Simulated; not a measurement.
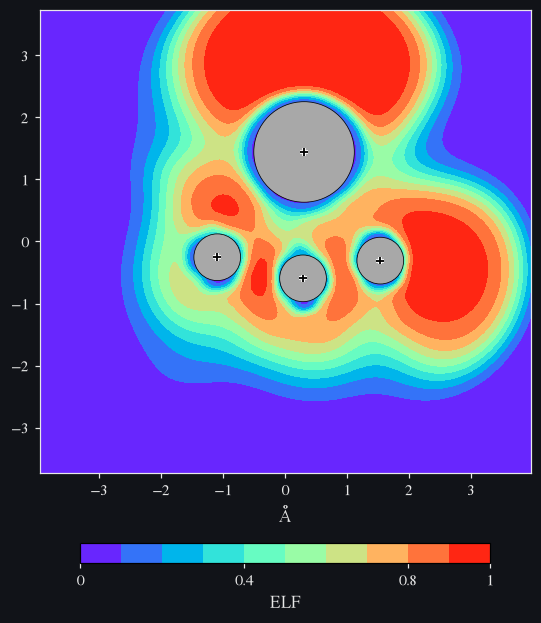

The ELF on a plane through atoms (crosses mark nuclei in the plane; grey discs cover the cores).

Level of theory: isolated molecule in a Gaussian basis; Kohn-Sham density functional theory, functional PBE0.

Candidates:
A. Al₂H₂OSe
B. C₃H₂Al (charge −1)
C. CH₂B (doublet)

Which candidate gave the map?

Candidate B: C₃H₂Al on the plane of atoms C2, C1 and Al4, which holds C and Al. C–C (1.28 Å): the ELF peaks at about 0.85 between the atoms; a short, multiple covalent bond. C–Al (2.04 Å): the ELF peaks at about 0.65 in the valence shell of C, 0.7 Å from its nucleus, and is about 0.40 at the midpoint.

Timing: 3 timed runs behind this (inputs of 4 to 6 atoms) took 2.2 to 7.5 s of wall time each, on 1 to 2 threads of Arm Neoverse V1 or Arm Neoverse V2. The hosts were shared, so the times are rough. The program was a development build.
